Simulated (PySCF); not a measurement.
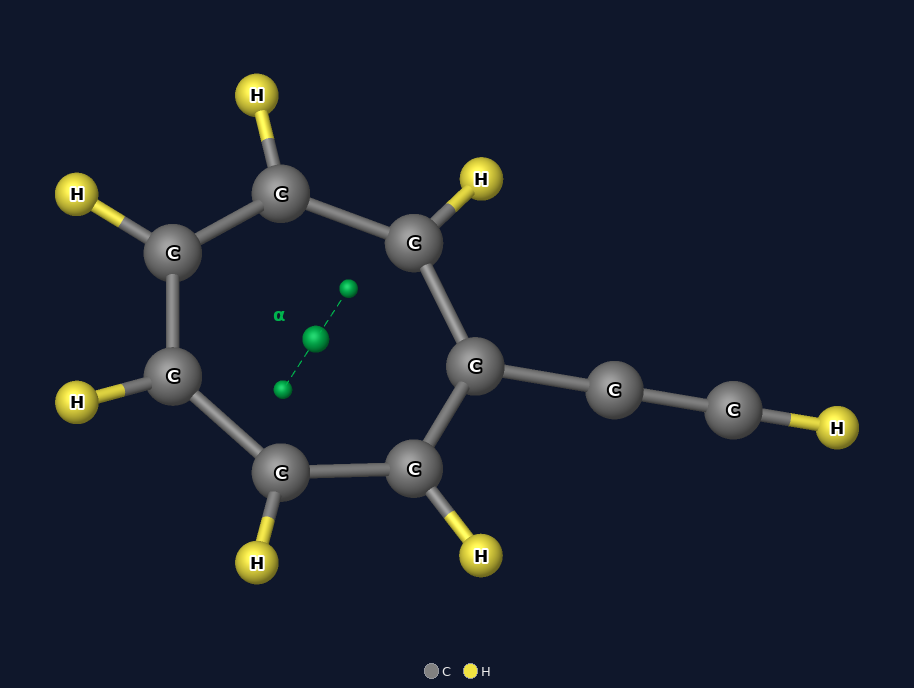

The small points mark where nucleus-independent chemical shifts (NICS) were computed: at the centre of each lettered ring and 1 Å above and below it. State: charge +1, singlet. The geometry was computed by an optimisation with GFN2-xTB. No frequency run is at hand to confirm it as a minimum. Method: GIAO PBE0/pcSseg-1 NMR shielding, non-relativistic, gas phase (PySCF 2.14.0).

Give NICS(0), NICS(1) and the out-of-plane component NICS(1)zz for each ring (means of the two sides).

```csv
ring,members,NICS(0),NICS(1),NICS(1)zz
α,C7,−4.7,−8.7,−22.1
```

Values in ppm.

### What do the values say about the ring currents?

Ring α: diatropic, as in an aromatic ring. NICS is one index among several.

Time and hardware: the PBE0/pcSseg-1 NMR shielding run behind this (16 atoms in its input) took 27 s of wall time on one thread of Arm Neoverse V1, with a peak memory of 0.84 GiB. The host was shared, so the time is rough.
